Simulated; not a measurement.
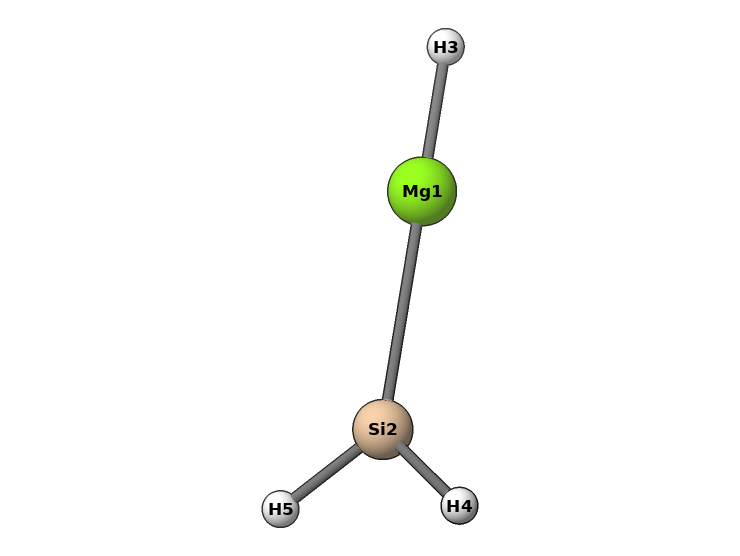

Numbered structure. The species has charge +1 and is a spin singlet. Computed geometry: PBE0-D4/def2-TZVP optimisation. No frequency run is at hand to confirm it as a minimum.

List the bonds and their lengths.

```csv
bond,length (Å)
Mg1–Si2,2.743
Mg1–H3,1.666
Si2–H4,1.488
Si2–H5,1.488
```

Time and hardware: the PBE0-D4/def2-TZVP relaxation behind this (5 atoms in its input) took 8.6 s of wall time on 2 threads of Arm Neoverse V1. The host was shared with other jobs. The program was a development build.
